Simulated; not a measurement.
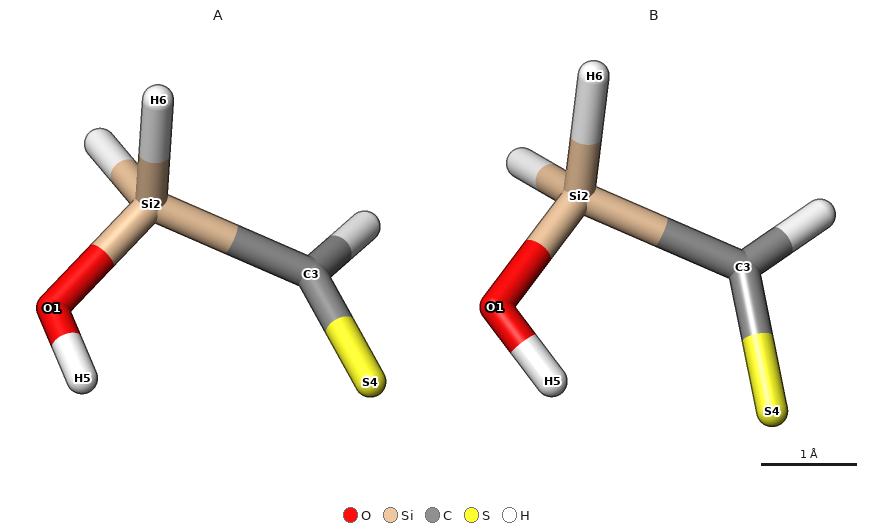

Two geometries of CH₄OSSi (coarse preliminary run), drawn at one scale. One is the start of a relaxation, the other its converged end. The picture is a stick view, seen at a tilt.

These are results of RKS PBE-D4/def2-SVP, not measurements. Set-up: force threshold 0.03 eV/Å; at most 200 steps.

**Which of the two is the end point?**

Structure B is the relaxed one. The start comes from a force field. The energy falls by 7.79 kcal/mol in 8 geometry steps. Largest force component: 2.4 eV/Å at the start, 0.015 eV/Å at the end. The S atom moves most after the best rigid fit: 0.57 Å. By element the largest moves are S 0.57 Å, H 0.48 Å, O 0.28 Å, Si 0.12 Å, C 0.10 Å. Near-neighbour distances that change, for instance: O–Si 1.602 → 1.669 Å, C–H 1.161 → 1.113 Å, C–S 1.594 → 1.639 Å, C–Si 1.863 → 1.907 Å. Bond angles that change, for instance: Si–O–H 119.9° → 107.8°, Si–C–H 114.3° → 122.1°, O–Si–C 112.4° → 105.9°. Among other motions, groups turn about C–Si by about 35°, O–Si by about 30°. Cost: 17 s on 2 threads of Arm Neoverse V1, on a shared host.
